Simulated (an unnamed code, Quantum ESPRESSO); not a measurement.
# LiCa: heat capacity C_V against temperature, fitted and tested on a withheld row

The structure was built from a prototype and need not be the compound's stable phase.

System: LiCa, 1 Ca and 1 Li in the cell, space group Pm-3m. Cell as run: a = 3.975, b = 3.975, c = 3.975 Å, angles 90.0, 90.0, 90.0°, 2 atoms.

Method: DFT PBE, scalar-relativistic, plane waves, PseudoDojo norm-conserving pseudopotentials (Quantum ESPRESSO 7.5). Settings shared by all rows: cutoff 74 Ry, 8×8×8 k-mesh, Marzari-Vanderbilt occupations, smearing width 0.02 Ry, 2×2×2 q-mesh, acoustic sum rule “simple”, DOS mesh 11×11×11. These are harmonic frequencies at zero temperature: anharmonic shifts and linewidths and thermal expansion are left out. The runs are without spin polarisation, although the cell has an odd electron count or an open d or f shell, so a magnetic state was not tested. The q mesh stands for a supercell only 7.9 Å across, so branches between the solved wavevectors are rough. The cutoff lies under the value recommended for these files.

Harmonic thermodynamic functions per atom, summed over the density of states scaled to three modes an atom; melting is ignored.

Results; the value marked ? is withheld:

```csv
temperature (K),heat capacity C_V (J/mol-atom/K)
0,0.00
50,7.69
100,15.91
200,21.88
300,23.49
400,24.11
500,?
600,24.56
700,24.66
800,24.73
900,24.77
1000,24.81
```

**Question.** Choose a law, fit it, and give the withheld heat capacity C_V (temperature = 500 K).

**Law.** At high temperature the harmonic heat capacity approaches 3R as C_V = 3R (1 − Θ²/20T² + b/T⁴), a parabola in 1/T², with Θ the second-moment Debye temperature. Only rows above 0.85 × 3R are used. In symbols, C_V = c0 + c1 w + c2 w², w = 10⁴/T², with heat capacity C_V in J/mol-atom/K.

**Fit.** Least squares on 8 rows gives c0 = 24.9407, c1 = -13.7022 and c2 = 5.8394.

```csv
temperature (K),w,computed,fit,computed − fit
200,0.25,21.88,21.880,0.000
300,0.11111,23.49,23.490,0.000
400,0.0625,24.11,24.107,0.003
600,0.027778,24.56,24.565,-0.005
700,0.020408,24.66,24.663,-0.003
800,0.015625,24.73,24.728,0.002
900,0.012346,24.77,24.772,-0.002
1000,0.01,24.81,24.804,0.006
```

The intercept, 24.94, stands against 3R = 24.94 J/(mol K). From the linear term, Θ = √(−20 × 10⁴ c1 / c0) = 331 K.

**Prediction.** At temperature = 500 K, w = 0.04, so the law predicts 24.402 J/mol-atom/K. The computed value is 24.40 J/mol-atom/K, within one unit of its last digit of the prediction. The row lies between fitted rows, so this is an interpolation. The miss is of the size of the rounding of the printed values.

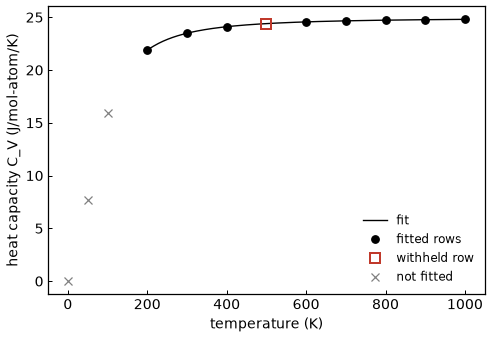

The rows, the fitted law and the withheld row.

Measured cost of this study's runs, whether or not they are used above (PBE, LiCa, 2 atoms, k-mesh 8×8×8, cutoff 74 Ry), on shared hosts:

| program | run | q-mesh | hardware | wall time |
| --- | --- | --- | --- | --- |
| Quantum ESPRESSO's pw.x | SCF | – | 4 MPI ranks of Arm Neoverse N1 | 17 s |
| Quantum ESPRESSO's ph.x | phonons by linear response | 2×2×2 | 4 MPI ranks of Arm Neoverse N1 | 22 min |
| Quantum ESPRESSO's matdyn.x | phonon density of states | 2×2×2 | 1 thread of Arm Neoverse N1 | 4.9 s |

Each time is that of one step. Some steps read the files of earlier runs, which need not all be listed here.

[Host names and launcher messages were left out of these logs when they were recorded.]

[Logs are printed without paths, hosts, clocks, repeated set-up lines and the standing remarks that a program may print on its own settings, such as how far it seeks lower states.]

[Hosts, paths, dates, database ids (printed as entryN), source tags and the programs' standing remarks are cut or masked in the printed files.]
